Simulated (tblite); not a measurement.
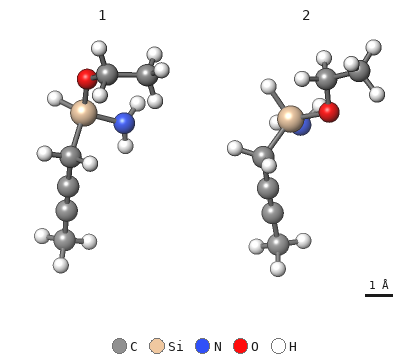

Two geometries of C₆H₁₃NOSi, drawn at one scale. One is the start of a relaxation, the other its converged end. A ball-and-stick model, seen from a free direction.

All numbers below come from GFN2-xTB geometry optimisation, gas phase in tblite 0.8.0. 

Question: Which of the two is the end point?

Answer: Structure 1 is the relaxed one. The atom that moves furthest after the best rigid fit is an H atom (2.29 Å). By element the largest moves are H 2.29 Å, O 1.88 Å, N 1.29 Å, C 0.74 Å, Si 0.33 Å. Near-neighbour distances that change, for instance: O–Si 1.701 → 1.623 Å, C–Si 1.837 → 1.913 Å, N–Si 1.790 → 1.729 Å, H–N 1.053 → 1.008 Å. Among the angles between lasting bonds that change: Si–O–C 107.8° → 131.5°, Si–N–H 107.0° → 118.5°, O–Si–H 106.7° → 97.2°. Among other motions, groups turn about O–Si by about 170°, C–O by about 115°, C–Si by about 75°. After 282 geometry steps the energy has fallen by 103.9 kJ/mol.

Run time: the GFN2-xTB geometry optimisation behind this (22 atoms in its input) took 4.7 s of wall time on one thread of Arm Neoverse N1, with a peak memory of 0.19 GiB. The host was shared with other jobs.
